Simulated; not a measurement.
# Formation energy of Be_Al in AlN

Be on an Al site (Be_Al) in AlN (P6₃mc), in a supercell of 96 atoms, by LDA. Formation energies are given with chemical potentials of the pure elements. For Al that is the Al-rich limit. Other conditions shift all charge states alike, by an amount that depends on the compounds of Be too. Each straight piece belongs to one charge state, whose charge is the slope; dots mark the transition levels.

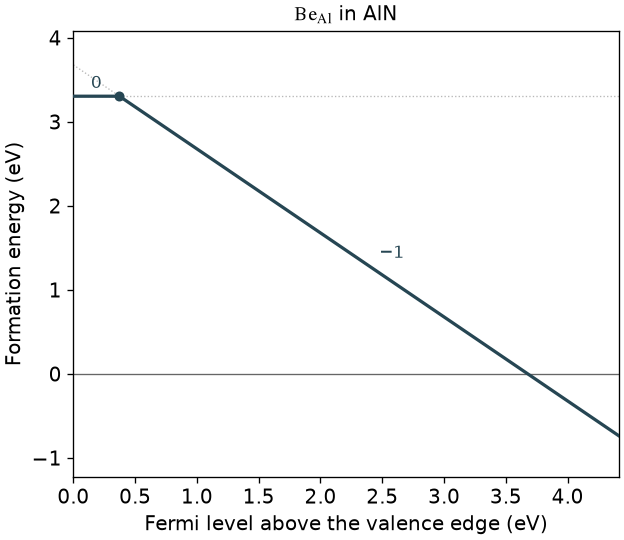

**Which charge state is the lowest with the Fermi level 0.9 eV above the valence edge, and what does the defect cost there?** −1, at 2.78 eV.

**Where is the level ε(0/−1)?** 0.37 eV above the valence edge, which is 4.04 eV below the conduction edge.

**Does it act as a donor or an acceptor when the Fermi level is in the middle of the gap?** As an acceptor: it is negatively charged.

Where a line runs below zero the crystal would take up the defect until the Fermi level has moved. Charge states from 0 to −1 were run. The corrections for finite cell size reach 0.33 eV. LDA gives a gap of 4.42 eV, probably less than the measured one, and it can misplace deep levels by an eV or more. Be is taken from the pure element. If one of its compounds is more stable under these conditions, the defect costs more, by the same amount in every charge state.

Unless a measurement is named, the values are calculated.

Wall times in the study that this comes from, which may hold more runs than are used here, all on 4 threads of Arm Neoverse V1, shared host:

| run | level | formula | atoms | charge | k-mesh | cutoff | wall time |
| --- | --- | --- | --- | --- | --- | --- | --- |
| relaxation of atoms | LDA, spin-polarised | BeAl47N48 | 96 | 0 | 1×1×1 | 420 eV | 92 s |
| relaxation of atoms | LDA | BeAl47N48 | 96 | -1 | 1×1×1 | 420 eV | 32 s |
| relaxation of atoms | LDA | AlN | 12 | 0 | 2×2×2 | 420 eV | 0.82 s |
| SCF and fields at the nuclei | LDA, spin-polarised | BeAl47N48 | 96 | 0 | 1×1×1 | 420 eV | 35 s |
| SCF | LDA | BeAl47N48 | 96 | -1 | 1×1×1 | 420 eV | 13 s |
| SCF | LDA, spin-polarised | BeAl47N48 | 96 | 0 | 1×1×1 | 420 eV | 26 s |
| SCF | LDA | AlN | 12 | 0 | 2×2×2 | 420 eV | 0.53 s |
| SCF and bands | LDA | AlN | 4 | 0 | 10×10×6 | 420 eV | 1.9 s |
| place-levels (post-processing) | LDA | BeAl47N48 | 96 | 0 | – | – | 0.28 s |

Each time is that of one step. Some steps read the files of earlier runs, which need not all be listed here.
